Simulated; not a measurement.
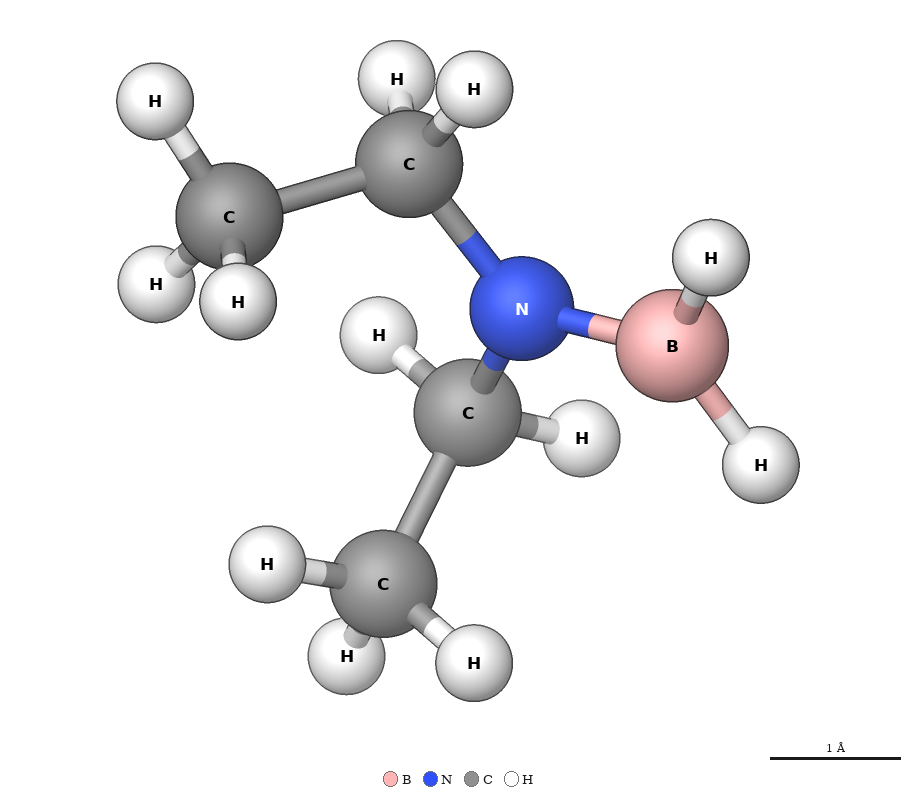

The picture shows the input geometry.

The calculation was set up as follows.

```yaml
crystal:
  periodic: [false, false, false]
  atoms:
    - {symbol: B, position_ang: [-1.618567, -0.933222, -0.830341]}
    - {symbol: N, position_ang: [-0.565998, -0.588933, 0.000978]}
    - {symbol: C, position_ang: [0.813543, -0.937363, -0.326694]}
    - {symbol: C, position_ang: [1.442123, -0.027355, -1.367465]}
    - {symbol: C, position_ang: [-0.756473, 0.122548, 1.253563]}
    - {symbol: C, position_ang: [-0.140787, 1.510466, 1.287836]}
    - {symbol: H, position_ang: [-2.733659, -0.617152, -0.527322]}
    - {symbol: H, position_ang: [-1.387313, -1.545856, -1.834780]}
    - {symbol: H, position_ang: [1.404393, -0.920922, 0.595007]}
    - {symbol: H, position_ang: [0.832445, -1.966725, -0.692589]}
    - {symbol: H, position_ang: [2.468735, -0.339158, -1.576964]}
    - {symbol: H, position_ang: [1.461294, 1.012375, -1.036814]}
    - {symbol: H, position_ang: [0.875089, -0.074451, -2.299484]}
    - {symbol: H, position_ang: [-1.831702, 0.192617, 1.424775]}
    - {symbol: H, position_ang: [-0.339339, -0.479750, 2.071238]}
    - {symbol: H, position_ang: [-0.540366, 2.131680, 0.483084]}
    - {symbol: H, position_ang: [-0.367227, 1.995217, 2.240516]}
    - {symbol: H, position_ang: [0.946307, 1.477285, 1.187156]}
basis:
  gaussian: {orbitals: def2-SVP}
hamiltonian: {xc: {name: PBE}, dispersion: d3bjatm}
md: {timestep: 1 fs, n_steps: 20, ensemble: nvt_langevin, temperature: 300, initial_velocities: maxwell_boltzmann, friction: 0.01, seed: 785}
```

It was started with:

```sh
dft run in.yaml --threads 4 --pin off --events-out ev --progress --plain --max-ram 11315MiB
```

Result (its end):

```
mean field -6496.49141502 eV, -238.7416560218 hartree, gradient 3.2e-5 eV, S^2 0.000000; 1 other end points of the search recorded, 0 dependent functions left out
the calculation of the forces begins
reference -6496.49145537 eV, -238.7416575047 hartree; 24, 24 occupied and 120, 120 virtual orbitals, 1654 factors
md step    20: t =    20.00 fs  T =   147.4 K  F+E_penalty+E_count = -6496.87191140 eV  E_kin = 0.343023 eV  (31 SCF iters, 3 dispersion substeps)
Total energy: -6496.87195176 eV, -238.7556404891 hartree
Atom 0 at    -1.679353    -0.996198    -0.725467 Å, force    -0.250531     0.127428    -0.187200 eV/Å
Atom 1 at    -0.571314    -0.514268    -0.016571 Å, force     1.289766    -1.231053    -0.294754 eV/Å
Atom 2 at     0.874490    -0.900495    -0.362467 Å, force    -0.618412     0.620579    -0.067429 eV/Å
Atom 3 at     1.563241    -0.035447    -1.459905 Å, force    -0.185371    -0.730917    -0.539326 eV/Å
Atom 4 at    -0.753079     0.081798     1.320813 Å, force    -0.101673     1.283901    -1.825625 eV/Å
Atom 5 at    -0.182286     1.507102     1.359010 Å, force     0.279776     0.375147     0.251731 eV/Å
Atom 6 at    -2.785492    -0.750074    -0.220700 Å, force     0.291210    -0.150384    -0.361389 eV/Å
Atom 7 at    -1.547202    -1.611695    -1.788686 Å, force     0.019047     0.179632     0.347136 eV/Å
Atom 8 at     1.440970    -0.765661     0.578789 Å, force     0.087939    -0.193695     0.106231 eV/Å
Atom 9 at     0.957944    -1.998082    -0.662947 Å, force    -0.310555     0.931838     0.282988 eV/Å
Atom 10 at     2.643486    -0.391017    -1.558525 Å, force    -0.814177     0.561794     0.126157 eV/Å
Atom 11 at     1.485369     1.085998    -1.358976 Å, force     0.165977    -0.720100     0.338962 eV/Å
Atom 12 at     1.069837    -0.283267    -2.438403 Å, force     0.215973     0.174484     0.263404 eV/Å
Atom 13 at    -1.845227     0.052038     1.456655 Å, force    -0.097455     0.192807     0.470851 eV/Å
Atom 14 at    -0.263416    -0.530031     2.047907 Å, force     0.555310    -0.878772     1.099028 eV/Å
Atom 15 at    -0.732680     2.201704     0.690762 Å, force    -0.056575    -0.165973    -0.077269 eV/Å
Atom 16 at    -0.214159     1.966402     2.375554 Å, force    -0.049121    -0.237799    -0.089985 eV/Å
Atom 17 at     0.893812     1.541386     1.035694 Å, force    -0.421128    -0.138914     0.156490 eV/Å
Dipole moment:     0.404853     0.106763     0.236909 e Å
```

Self-consistency was reached.

The run behind this (18 atoms in its input) took 29 s of wall time on 4 threads of Intel Xeon Platinum 8375C. The host was shared, and the program was a development build.
